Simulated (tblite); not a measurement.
# Geometry relaxation of C₆H₁₀FNSi₂ (part 1 of 4)

- system: C₆H₁₀FNSi₂
- method: GFN2-xTB geometry optimisation, gas phase (tblite 0.8.0)

It belongs to a series of runs on one base structure; here: constitutional isomer.

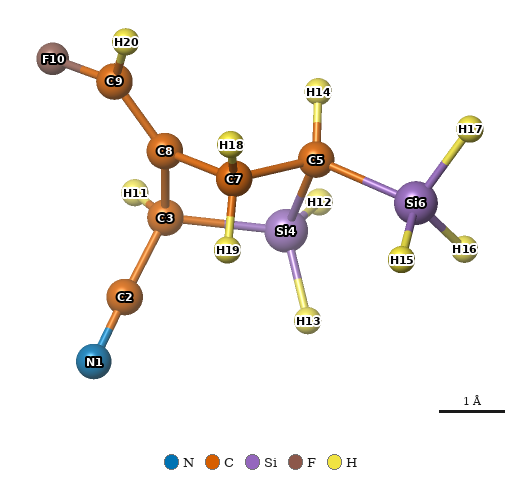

**Figure 1.** The input geometry (ball-and-stick view, seen at a tilt; atoms are numbered from 1 in the order of the input).

**Input file**
```
{"job": {"kind": "relax", "xc": "GFN2-xTB", "basis": "xTB"}, "charge": 0, "multiplicity": 1}
N     -2.478900    -2.119800     1.160400
C     -2.101500    -1.395000     0.331400
C     -1.589600    -0.500900    -0.679400
Si     0.074800    -1.078900    -1.346200
C      1.072300     0.332700    -0.580600
Si     2.723500    -0.329000    -0.161900
C      0.144300     0.533500     0.615000
C     -1.163600     0.806800    -0.071200
C     -1.789000     1.979600    -0.115900
F     -2.964700     2.188600    -0.738600
H     -2.331600    -0.362000    -1.508000
H      0.150100    -1.153000    -2.766600
H      0.429400    -2.311900    -0.628300
H      1.047100     1.195000    -1.262100
H      2.857300    -0.735200     1.233700
H      3.028100    -1.455000    -1.055600
H      3.717800     0.725900    -0.441200
H      0.446000     1.334000     1.276600
H      0.005800    -0.452300     1.095200
H     -1.282600     2.807700     0.411200
```

The first line tells a small driver script what to run in tblite; the rest is the geometry in Å.

Machine: 1 CPU thread, shared host.

Launched with:
```bash
OMP_NUM_THREADS=1 python <driver script> task.json out
```

**Log**
```
step      E/eV     max force
  0    -788.24502    2.411
  1    -788.32021    6.862
  2    -788.50184    1.390
  3    -788.57694    0.817
  4    -788.64052    0.641
  5    -788.68480    0.610
  6    -788.71746    0.424
  7    -788.74584    0.379
  8    -788.77183    0.331
  9    -788.79258    0.303
 10    -788.80929    0.292
 11    -788.82597    0.366
 12    -788.84459    0.365
 13    -788.86313    0.366
 14    -788.87663    0.257
 15    -788.88552    0.214
 16    -788.89393    0.260
 17    -788.90303    0.248
 18    -788.91079    0.179
 19    -788.91638    0.164
 20    -788.92103    0.190
 21    -788.92677    0.191
 22    -788.93428    0.242
 23    -788.94157    0.190
 24    -788.94607    0.119
 25    -788.94826    0.089
 26    -788.94986    0.091
 27    -788.95144    0.086
 28    -788.95285    0.101
 29    -788.95409    0.095
 30    -788.95535    0.098
 31    -788.95690    0.123
 32    -788.95866    0.104
 33    -788.96030    0.099
 34    -788.96171    0.071
 35    -788.96307    0.111
 36    -788.96451    0.112
 37    -788.96584    0.085
 38    -788.96683    0.070
 39    -788.96763    0.082
 40    -788.96855    0.112
 41    -788.96968    0.100
 42    -788.97086    0.096
 43    -788.97197    0.081
 44    -788.97306    0.100
 45    -788.97430    0.127
 46    -788.97581    0.103
 47    -788.97742    0.109
 48    -788.97885    0.083
 49    -788.98019    0.125
 50    -788.98163    0.137
 51    -788.98300    0.095
 52    -788.98409    0.082
 53    -788.98495    0.057
 54    -788.98575    0.081
 55    -788.98667    0.090
 56    -788.98765    0.082
 57    -788.98858    0.064
 58    -788.98939    0.064
 59    -788.99017    0.098
 60    -788.99107    0.081
 61    -788.99234    0.071
 62    -788.99356    0.067
 63    -788.99443    0.070
 64    -788.99516    0.066
 65    -788.99571    0.050
 66    -788.99632    0.068
 67    -788.99705    0.076
 68    -788.99780    0.055
 69    -788.99846    0.060
 70    -788.99899    0.062
 71    -788.99958    0.068
 72    -789.00005    0.048
 73    -789.00042    0.043
 74    -789.00082    0.047
 75    -789.00125    0.054
 76    -789.00170    0.048
 77    -789.00212    0.050
 78    -789.00249    0.054
 79    -789.00282    0.044
 80    -789.00318    0.041
 81    -789.00361    0.053
 82    -789.00410    0.052
 83    -789.00461    0.054
 84    -789.00513    0.056
 85    -789.00566    0.047
 86    -789.00613    0.046
 87    -789.00653    0.038
 88    -789.00679    0.055
 89    -789.00702    0.035
 90    -789.00724    0.032
 91    -789.00769    0.038
 92    -789.00801    0.048
 93    -789.00851    0.052
 94    -789.00891    0.065
 95    -789.00939    0.070
 96    -789.00997    0.064
 97    -789.01060    0.056
 98    -789.01105    0.037
 99    -789.01129    0.030
100    -789.01143    0.029
101    -789.01157    0.029
102    -789.01174    0.027
103    -789.01195    0.024
104    -789.01211    0.046
105    -789.01223    0.121
106    -789.01244    0.049
107    -789.01268    0.069
108    -789.01312    0.059
109    -789.01335    0.039
110    -789.01362    0.041
111    -789.01385    0.056
112    -789.01401    0.035
113    -789.01411    0.022
114    -789.01419    0.022
115    -789.01427    0.037
116    -789.01437    0.032
117    -789.01446    0.019
118    -789.01452    0.013
119    -789.01456    0.017
120    -789.01459    0.014
121    -789.01463    0.012
122    -789.01466    0.015
123    -789.01468    0.013
124    -789.01470    0.009
```

**Trajectory as extended XYZ (Å, eV, eV/Å), 40 of the 125 frames kept, from step=0 to step=124**
```
20
Properties=species:S:1:pos:R:3:forces:R:3 step=0 energy=-788.24502
N    -2.4789   -2.1198    1.1604    0.8110   1.4910  -1.7120
C    -2.1015   -1.3950    0.3314   -0.7460  -1.0010   1.1520
C    -1.5896   -0.5009   -0.6794   -1.3960   0.2840  -0.6090
Si    0.0748   -1.0789   -1.3462    0.5000  -0.9220  -0.0520
C     1.0723    0.3327   -0.5806   -1.2480  -0.0470  -0.5570
Si    2.7235   -0.3290   -0.1619    2.2120  -0.0170   0.1300
C     0.1443    0.5335    0.6150   -0.5320   0.4490  -0.5050
C    -1.1636    0.8068   -0.0712   -0.8600  -0.1510   0.6400
C    -1.7890    1.9796   -0.1159    1.0810  -0.4570   0.6160
F    -2.9647    2.1886   -0.7386    0.3790   0.1890   0.1380
H    -2.3316   -0.3620   -1.5080    0.2550  -0.1450   0.8230
H     0.1501   -1.1530   -2.7666   -0.0500  -0.1030  -0.7770
H     0.4294   -2.3119   -0.6283   -0.0550  -0.0750  -0.2070
H     1.0471    1.1950   -1.2621    0.2330  -0.0430   0.4400
H     2.8573   -0.7352    1.2337   -0.1330  -0.0340   0.0020
H     3.0281   -1.4550   -1.0556    0.0710   0.0020   0.1000
H     3.7178    0.7259   -0.4412   -0.0580  -0.1130   0.0930
H     0.4460    1.3340    1.2766    0.1070  -0.0380   0.3330
H     0.0058   -0.4523    1.0952    0.3540   0.7550   0.5220
H    -1.2826    2.8077    0.4112   -0.9250  -0.0220  -0.5690
20
Properties=species:S:1:pos:R:3:forces:R:3 step=3 energy=-788.57694
N    -2.4687   -2.1048    1.1432    0.2890   0.5050  -0.5740
C    -2.1097   -1.3856    0.3189   -0.4490  -0.4830   0.3970
C    -1.6235   -0.4955   -0.6871    0.1190  -0.1260  -0.2590
Si    0.0822   -1.1117   -1.3558   -0.2580  -0.1620  -0.3210
C     1.0462    0.3175   -0.5957    0.3690  -0.3370   0.0660
Si    2.7885   -0.3263   -0.1599   -0.1530   0.1150  -0.0460
C     0.1245    0.5497    0.6023    0.1100  -0.0380   0.0930
C    -1.1938    0.7800   -0.0443   -0.4390   0.4740   0.3350
C    -1.7691    1.9725   -0.1001    0.1740  -0.6790   0.0830
F    -2.9399    2.1961   -0.7285    0.1060   0.1510   0.0070
H    -2.3385   -0.3649   -1.4879   -0.4120   0.0590   0.0050
H     0.1473   -1.1586   -2.7982   -0.0810  -0.1150  -0.3080
H     0.4284   -2.3223   -0.6350    0.0030  -0.3400  -0.0600
H     1.0568    1.1973   -1.2463    0.1240  -0.0540   0.1960
H     2.8523   -0.7374    1.2360   -0.0250  -0.0310   0.0560
H     3.0338   -1.4571   -1.0524    0.1790  -0.0800   0.0170
H     3.7249    0.7301   -0.4391    0.3900   0.3310  -0.0230
H     0.4491    1.3313    1.2872   -0.0300   0.0220  -0.0400
H     0.0226   -0.4159    1.1192    0.2610   0.4260   0.4430
H    -1.3185    2.8160    0.3915   -0.2770   0.3620  -0.0680
20
Properties=species:S:1:pos:R:3:forces:R:3 step=6 energy=-788.71746
N    -2.4590   -2.0923    1.1299   -0.1530  -0.1880   0.2230
C    -2.1337   -1.3840    0.2945    0.0860  -0.0260  -0.2320
C    -1.6312   -0.5011   -0.7085   -0.1660   0.0840  -0.0510
Si    0.0625   -1.1422   -1.3904    0.0650   0.0720   0.0250
C     1.0563    0.2799   -0.5958   -0.1730  -0.0260   0.1000
Si    2.8129   -0.3128   -0.1625    0.0650   0.0620  -0.0050
C     0.1281    0.5542    0.6035    0.1600  -0.1540   0.1550
C    -1.2190    0.7607   -0.0021    0.2720   0.1950  -0.2530
C    -1.7665    1.9572   -0.0816   -0.1180   0.0740   0.0540
F    -2.9191    2.2129   -0.7253   -0.1940  -0.0710  -0.1500
H    -2.3878   -0.3580   -1.4790   -0.0850   0.1370   0.0500
H     0.1358   -1.1752   -2.8462   -0.1030  -0.1010  -0.0060
H     0.4253   -2.3615   -0.6504   -0.1340  -0.0160  -0.2790
H     1.0762    1.1857   -1.2161    0.0630  -0.2280   0.0490
H     2.8479   -0.7404    1.2401    0.0400   0.0530  -0.0950
H     3.0580   -1.4639   -1.0466    0.1770   0.0940   0.0990
H     3.7671    0.7635   -0.4385    0.0110  -0.0550   0.0760
H     0.4490    1.3384    1.2848    0.0480   0.2760  -0.2180
H     0.0585   -0.3607    1.1846    0.1220  -0.1780   0.3650
H    -1.3664    2.8502    0.3735    0.0180  -0.0030   0.0940
20
Properties=species:S:1:pos:R:3:forces:R:3 step=10 energy=-788.80929
N    -2.4687   -2.0930    1.1230   -0.0090   0.0040  -0.1880
C    -2.1438   -1.4041    0.2668    0.0550   0.1360   0.1280
C    -1.6536   -0.4882   -0.7225    0.1060   0.0250   0.0610
Si    0.0471   -1.1480   -1.4143   -0.1330   0.0560   0.0210
C     1.0531    0.2357   -0.5712    0.0920  -0.0350   0.0410
Si    2.8366   -0.2954   -0.1646   -0.0030  -0.0930   0.0600
C     0.1426    0.5389    0.6345   -0.1180   0.1510  -0.1050
C    -1.1976    0.7708   -0.0134   -0.1510  -0.1280   0.1800
C    -1.7847    1.9578   -0.0642    0.0950  -0.0790  -0.0950
F    -2.9292    2.2016   -0.7454    0.1100  -0.1890   0.0460
H    -2.4397   -0.3205   -1.4641    0.1260   0.1040   0.0750
H     0.1048   -1.2072   -2.8759   -0.0720   0.0040   0.1060
H     0.3929   -2.3960   -0.7230   -0.1220  -0.0450  -0.1920
H     1.0976    1.1371   -1.1895   -0.0850  -0.0600  -0.0430
H     2.8558   -0.7306    1.2277    0.0870   0.0310   0.0870
H     3.1166   -1.4488   -1.0239    0.1580   0.0290  -0.0250
H     3.7989    0.7780   -0.4218   -0.0600  -0.0150   0.0500
H     0.4618    1.3946    1.2335    0.0510   0.0080  -0.1440
H     0.1054   -0.3402    1.2955   -0.1010   0.2430  -0.1270
H    -1.4011    2.8683    0.3803   -0.0260  -0.1480   0.0640
20
Properties=species:S:1:pos:R:3:forces:R:3 step=13 energy=-788.86313
N    -2.4830   -2.1012    1.0933   -0.0650  -0.1850   0.1260
C    -2.1345   -1.3919    0.2676   -0.0720   0.0920  -0.0780
C    -1.6532   -0.4731   -0.7144   -0.0350  -0.0630  -0.1390
Si    0.0214   -1.1380   -1.4192    0.0860  -0.1080   0.0100
C     1.0599    0.2028   -0.5491   -0.1760   0.1120  -0.1710
Si    2.8509   -0.3015   -0.1544   -0.0550  -0.0570   0.0800
C     0.1359    0.5524    0.6412    0.3380   0.0400  -0.1340
C    -1.1998    0.7635   -0.0009    0.1050   0.0970   0.2330
C    -1.7831    1.9468   -0.0707    0.0900  -0.0300   0.1010
F    -2.9235    2.1547   -0.7541   -0.1450   0.0070  -0.0850
H    -2.4447   -0.2748   -1.4419    0.0860  -0.0120   0.0410
H     0.0699   -1.2253   -2.8706   -0.0710   0.1140  -0.0980
H     0.3454   -2.4226   -0.8099   -0.0770  -0.1750  -0.0040
H     1.0949    1.0942   -1.1863    0.0040  -0.0430  -0.0230
H     2.8794   -0.7176    1.2363    0.0740  -0.0410   0.2210
H     3.1850   -1.4314   -1.0133    0.0940  -0.0820  -0.0920
H     3.8007    0.7784   -0.3994   -0.0140   0.1080   0.0170
H     0.4809    1.4397    1.1703   -0.0150   0.0330   0.0580
H     0.1135   -0.2928    1.3415   -0.1220   0.2010  -0.0730
H    -1.4209    2.8483    0.4018   -0.0290  -0.0070   0.0090
20
Properties=species:S:1:pos:R:3:forces:R:3 step=16 energy=-788.89393
N    -2.4938   -2.1157    1.0752    0.0010   0.0190  -0.0300
C    -2.1452   -1.3852    0.2654   -0.1100  -0.1600   0.0260
C    -1.6523   -0.4675   -0.7129    0.0490   0.0040   0.1750
Si    0.0110   -1.1502   -1.4273    0.0170  -0.1070  -0.0190
C     1.0565    0.1820   -0.5524    0.1410  -0.0510  -0.0380
Si    2.8584   -0.3109   -0.1395    0.0240  -0.0270   0.0310
C     0.1593    0.5691    0.6355   -0.0710   0.0600   0.0450
C    -1.1931    0.7608    0.0265    0.0720   0.0380  -0.2470
C    -1.7822    1.9380   -0.0649   -0.1440   0.0450   0.0360
F    -2.9252    2.1246   -0.7632    0.0300  -0.0050   0.0720
H    -2.4460   -0.2447   -1.4260    0.0470  -0.0200  -0.0440
H     0.0371   -1.2234   -2.8835   -0.0510   0.1510  -0.0460
H     0.3045   -2.4652   -0.8683   -0.0490  -0.1190   0.0420
H     1.0963    1.0661   -1.1902    0.0470   0.0610  -0.1720
H     2.9028   -0.7136    1.2652    0.0290  -0.0080   0.0060
H     3.2419   -1.4270   -1.0135   -0.0150   0.0480   0.0490
H     3.8005    0.7921   -0.3814   -0.1480  -0.0250   0.0530
H     0.4951    1.4753    1.1355    0.0900   0.0620   0.0350
H     0.1123   -0.2349    1.3720    0.0630  -0.0480   0.0250
H    -1.4427    2.8413    0.4156   -0.0210   0.0800   0.0010
20
Properties=species:S:1:pos:R:3:forces:R:3 step=19 energy=-788.91638
N    -2.5063   -2.1339    1.0694   -0.0390   0.0120  -0.0600
C    -2.1628   -1.3943    0.2654    0.0680   0.0380   0.0370
C    -1.6453   -0.4681   -0.6953    0.0350  -0.0450  -0.0450
Si    0.0110   -1.1712   -1.4286   -0.0530   0.0380   0.0450
C     1.0657    0.1739   -0.5645    0.0240  -0.0270   0.0730
Si    2.8603   -0.3241   -0.1227    0.0060   0.0200   0.0060
C     0.1754    0.5887    0.6293   -0.0720   0.0080  -0.0510
C    -1.1756    0.7726    0.0152   -0.0770  -0.0280  -0.0040
C    -1.7934    1.9374   -0.0543    0.0330   0.0040  -0.0120
F    -2.9323    2.1059   -0.7607   -0.0300   0.0420   0.1050
H    -2.4275   -0.2333   -1.4208    0.0550  -0.0730  -0.0060
H     0.0092   -1.1926   -2.8932   -0.0240   0.1040   0.0750
H     0.2711   -2.5084   -0.8941   -0.0230   0.0070  -0.0040
H     1.1025    1.0539   -1.2203    0.0830  -0.1390  -0.0240
H     2.9234   -0.7140    1.2894   -0.0220  -0.0150  -0.0960
H     3.2723   -1.4201   -1.0099   -0.0420   0.0260   0.0860
H     3.7731    0.7978   -0.3622   -0.0520   0.0370   0.0490
H     0.5163    1.5024    1.1215    0.0650  -0.0650  -0.0750
H     0.1129   -0.2057    1.3794    0.1360   0.0040  -0.0470
H    -1.4553    2.8439    0.4248   -0.0730   0.0540  -0.0540
20
Properties=species:S:1:pos:R:3:forces:R:3 step=22 energy=-788.93428
N    -2.5252   -2.1470    1.0533   -0.0550  -0.0370   0.0360
C    -2.1637   -1.3952    0.2700    0.0560   0.0740  -0.0350
C    -1.6354   -0.4727   -0.6865   -0.0630   0.0640  -0.0500
Si    0.0037   -1.1824   -1.4223    0.1080  -0.0250   0.0230
C     1.0752    0.1569   -0.5613   -0.1540  -0.0460  -0.0880
Si    2.8638   -0.3291   -0.1087   -0.0510   0.0680  -0.0190
C     0.1790    0.6037    0.6183    0.2240  -0.0800  -0.0430
C    -1.1724    0.7773    0.0063    0.0430   0.0420   0.2120
C    -1.7996    1.9381   -0.0488    0.0290   0.0020  -0.0170
F    -2.9457    2.0964   -0.7403   -0.1590   0.0350   0.0130
H    -2.4070   -0.2356   -1.4185   -0.0580  -0.0960  -0.0560
H    -0.0198   -1.1501   -2.8871    0.0050   0.0560   0.0690
H     0.2369   -2.5415   -0.9226   -0.0070   0.0870  -0.0290
H     1.1241    1.0150   -1.2478    0.0580  -0.1240   0.0540
H     2.9368   -0.7175    1.2931   -0.0330  -0.0720   0.0890
H     3.2941   -1.4099   -0.9904    0.0030  -0.0930  -0.0210
H     3.7437    0.8113   -0.3360    0.0680   0.1420   0.0190
H     0.5456    1.5173    1.0910   -0.0400  -0.0070  -0.0730
H     0.1403   -0.1798    1.3825    0.0120   0.0300  -0.0500
H    -1.4795    2.8553    0.4237    0.0130  -0.0200  -0.0330
```

Cost: the GFN2-xTB geometry optimisation behind this (20 atoms in its input) took 2.3 s on one thread of Arm Neoverse N1, with a peak memory of 0.18 GiB. The machine was shared, so the time is rough.
